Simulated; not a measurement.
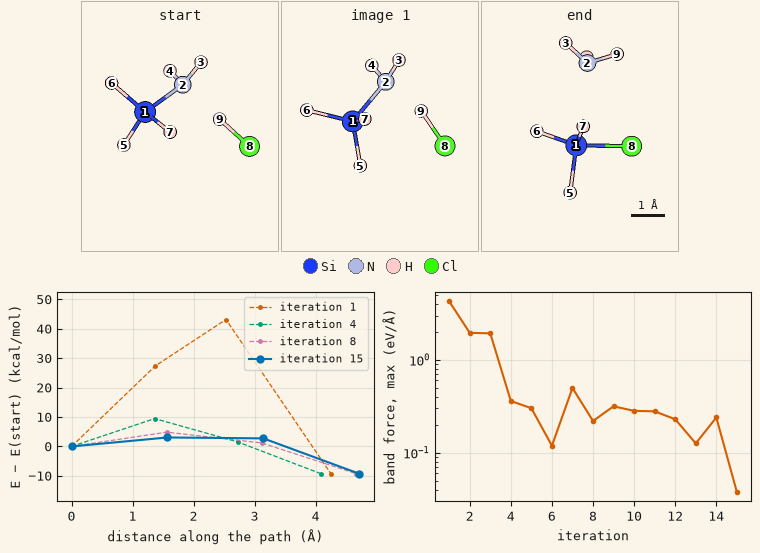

A nudged-elastic-band calculation for SiNH$_{6}$Cl. Images are numbered from 0 (start) to 3 (end). The plot follows the band through its iterations. Style: ball-and-stick. Shown from a free direction.

Method: RKS PBE0/6-31G*. Settings: 2 movable images; no climbing image; force threshold 0.05 eV/Å; iteration limit 60; starting path through a guess of the saddle point.

Judge this run.

The run is converged, with reservations. The band converged in 15 iterations. The largest component of the band force went from 4.3 to 0.038 eV/Å. No image climbed, so unless symmetry puts the highest image on the saddle point, the true maximum along this path can be higher. So few images resolve the path coarsely. The first iteration put the highest image at 43.2 kcal/mol. The energy climbs by 3.1 kcal/mol to image 1 and then falls by 12.3 kcal/mol, so the end point sits at −9.3 kcal/mol.

The run took 85 s on 1 thread of Arm Neoverse V1, on a shared host, peak memory 0.13 GiB.
